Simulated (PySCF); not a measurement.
**C$_{3}$H$_{10}$Si$_{2}$: density, localisation and related maps**

The calculation's input:

```
{"job": {"kind": "nmr", "xc": "PBE0", "basis": "pcSseg-1"}, "charge": 0, "multiplicity": 1}
C      2.130614    -0.299567    -0.536730
Si     0.625709    -0.342021     0.616707
C     -0.926361    -1.168189    -0.158867
Si    -1.881350     0.494698    -0.199202
C     -0.368525     1.302498     0.659472
H      2.547830    -1.292207    -0.672857
H      1.861606     0.084644    -1.515837
H      2.915028     0.334245    -0.135486
H      1.010395    -0.865823     1.936359
H     -1.386574    -1.923784     0.471981
H     -0.770699    -1.631538    -1.129656
H     -3.118852     0.513825     0.584799
H     -2.147184     1.002363    -1.548524
H     -0.575347     1.667765     1.661813
H      0.079296     2.131081     0.116771
```

Command:

```sh
OMP_NUM_THREADS=1 python probes_run.py task.json out
```

Geometry: GFN2-xTB.

All numbers below come from PBE0/pcSseg-1, SCF density, gas phase, non-relativistic (PySCF 2.14.0).

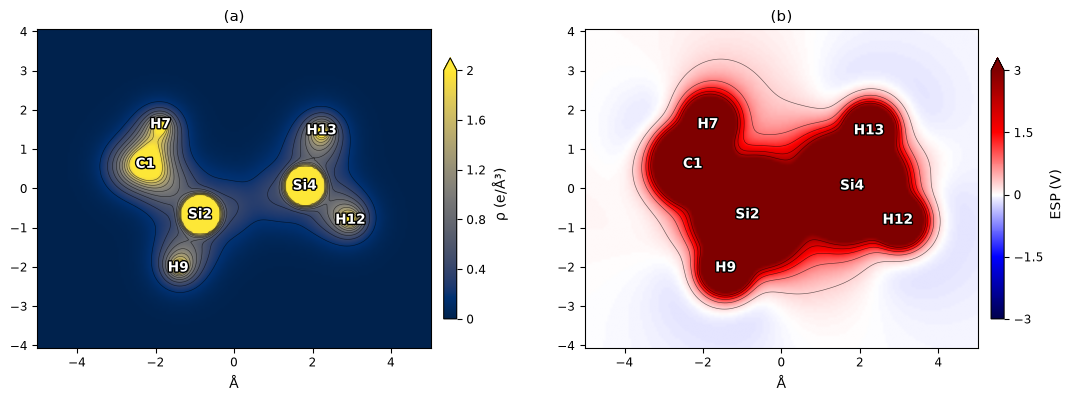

Figure 1. (a) electron density; (b) electrostatic potential on the plane of atoms C1, Si2 and H9.

**What does the map show?**

The plane passes through C, Si and H nuclei.
C–Si (1.90 Å): ρ at the midpoint is about 0.92 e/Å³.
C–H (1.09 Å): ρ at the midpoint is about 1.9 e/Å³.
Si–H (1.47 Å): the density is about 0.81 e/Å³ at the midpoint.
The potential has no marked negative region in this plane.

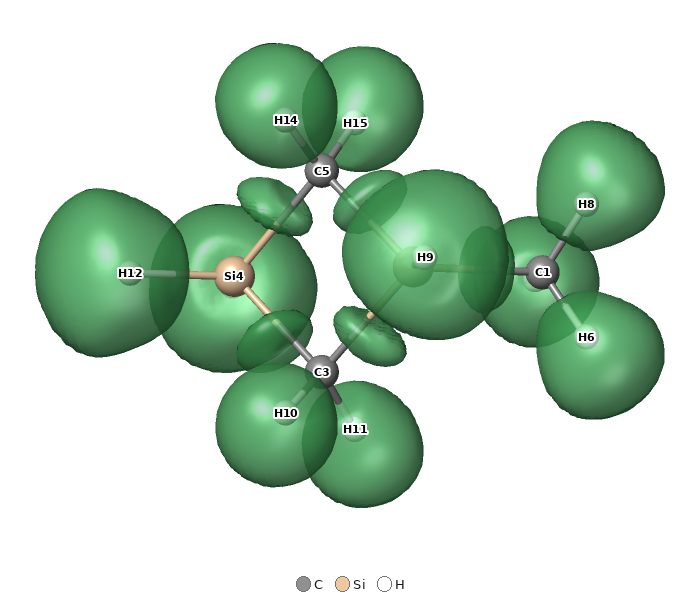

Figure 2. Isosurface of the electron localisation function at 0.85 (green), seen at a tilt. Only the valence region is drawn (cores and ρ < 0.01 e/Å³ removed).

**Where are the electrons localised?**

The surface consists of five regions between bonded C–Si atoms (shared pairs) and ten regions around hydrogen nuclei.


C–Si (1.90 Å): the ELF peaks at about 0.95 between the atoms (a covalent bond). C–H (1.09 Å): the ELF climbs to about 1 towards the hydrogen, as it does in any bond to H: a covalent bond by its length.

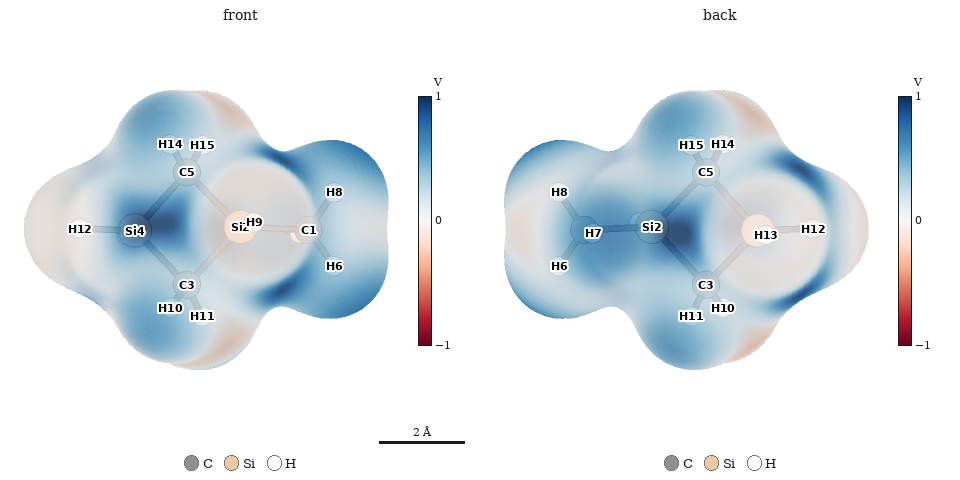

Figure 3. The electrostatic potential painted on the density surface at 0.002 e/bohr³, seen from the front and from behind; the colour scale runs from red (negative) to blue (positive).

**Which sites attract a positive test charge, and which a negative one?**

A positive charge is drawn to the negative regions and a negative charge to the positive ones. The most negative region (about −0.2 V) lies over C3 and C5, the most positive (about +1.0 V) over Si2 and Si4.

**What dipole moment does the calculation give?**

Its dipole moment is 0.58 D.

Cost: the PBE0/pcSseg-1 NMR shielding run behind this (15 atoms in its input) took 61 s (wall time) on one thread (processor not recorded).
